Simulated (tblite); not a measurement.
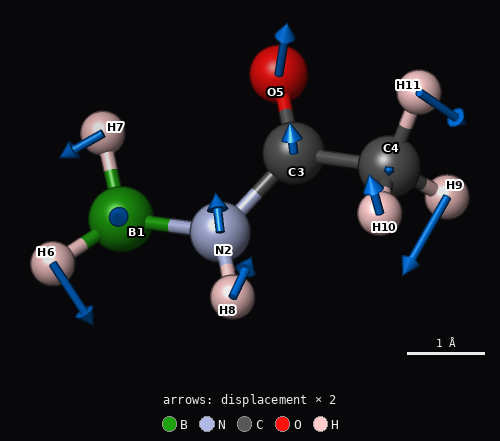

This is a relaxation of C2H6BNO (charge −1, multiplicity 2). The starting structure is drawn; blue arrows show the displacements, 2 times their true length. The two geometries are superimposed by the best rigid fit.

The picture is a ball-and-stick view, seen at a tilt.

Computed with GFN2-xTB geometry optimisation, gas phase in tblite 0.8.0. 

Question: Which element moves most?

Answer: Hydrogen: up to 0.64 Å, against 0.45 Å for oxygen.

Question: What happened in the run?

Answer: The largest move after the best rigid fit is that of H9, 0.64 Å. Largest moves by element: H 0.64 Å, O 0.45 Å, N 0.28 Å, C 0.22 Å, B 0.18 Å. Near-neighbour distances that change, for instance: B1–N2 1.535 → 1.421 Å, N2–C3 1.421 → 1.380 Å, C3–C4 1.489 → 1.529 Å, B1–H6 1.170 → 1.199 Å. Bond angles that change, for instance: B1–N2–C3 117.5° → 133.9°, C3–N2–H8 122.0° → 110.8°, N2–B1–H7 113.9° → 121.9°. Among other motions, groups turn about C3–C4 by about 35°. The energy falls by 65.9 kJ/mol in 82 geometry steps.

Timing: the GFN2-xTB geometry optimisation behind this (11 atoms in its input) took 0.29 s (wall time) on one thread of Arm Neoverse V1, with a peak memory of 0.17 GiB. The host was shared with other jobs, which can slow a run.
